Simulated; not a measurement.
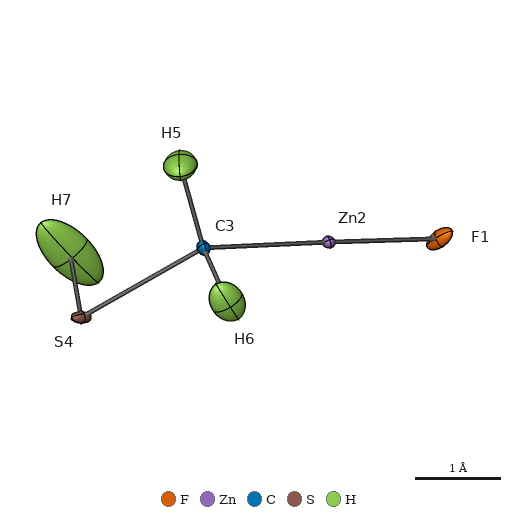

Displacement ellipsoids at the 50 % level, from the internal vibrations of the free molecule (harmonic, no overall translation or rotation; no half-axis is drawn under 0.075 Å). Vibrations computed with RKS PBE0-D4/def2-TZVP. Temperature: 200 K.

> Which atom has the largest mean-square displacement?

H7, with U_eq = 0.0578 Å².

> Does H7 move more along its bond or across it?

Across it: the root-mean-square amplitude is 0.088 Å along the bond and up to 0.372 Å across, since bending and torsion are softer than stretching.

Give the displacement parameters, one line for each set of equivalent atoms.

```json
{"atom": "F1", "U_eq (Å²)": "0.0079", "rms amplitudes (Å)": "0.038, 0.069, 0.132"}
{"atom": "Zn2", "U_eq (Å²)": "0.0013", "rms amplitudes (Å)": "0.027, 0.035, 0.044"}
{"atom": "C3", "U_eq (Å²)": "0.0034", "rms amplitudes (Å)": "0.043, 0.060, 0.069"}
{"atom": "S4", "U_eq (Å²)": "0.0030", "rms amplitudes (Å)": "0.012, 0.027, 0.091"}
{"atom": "H5", "U_eq (Å²)": "0.0202", "rms amplitudes (Å)": "0.093, 0.129, 0.188"}
{"atom": "H6", "U_eq (Å²)": "0.0199", "rms amplitudes (Å)": "0.091, 0.128, 0.187"}
{"atom": "H7", "U_eq (Å²)": "0.0578", "rms amplitudes (Å)": "0.084, 0.168, 0.372"}
```

Timing: the PBE0-D4/def2-TZVP vibrational analysis behind this (7 atoms in its input) took 78 s on 4 threads (processor not recorded). The program was a development build.
